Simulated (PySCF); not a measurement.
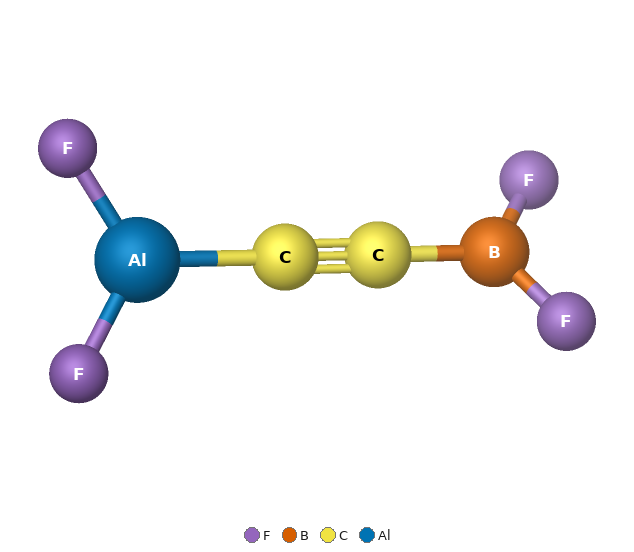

Computed geometry: GFN2-xTB optimisation. No frequency run is at hand to confirm it as a minimum. Properties computed with CAM-B3LYP/def2-SVPD, gas phase (PySCF 2.14.0). Excitations: vertical, linear response.

What is the mean static polarisability?

55.0 bohr³.

What is the HOMO energy (Kohn–Sham orbital)?

−10.65 eV.

What is the lowest vertical singlet excitation?

4.78 eV.

Estimate the dipole moment.

0.09 D.

The geometry is semi-empirical. Around Al, B such bond lengths and angles can be off by a tenth of an ångström or more and by several degrees, and values that hang on the shape move with them.

Timing: the TDDFT CAM-B3LYP/def2-SVPD run behind this (8 atoms in its input) took 49 s of wall time on one thread of Arm Neoverse N1, with a peak memory of 0.75 GiB. The host was shared, so the time is rough.
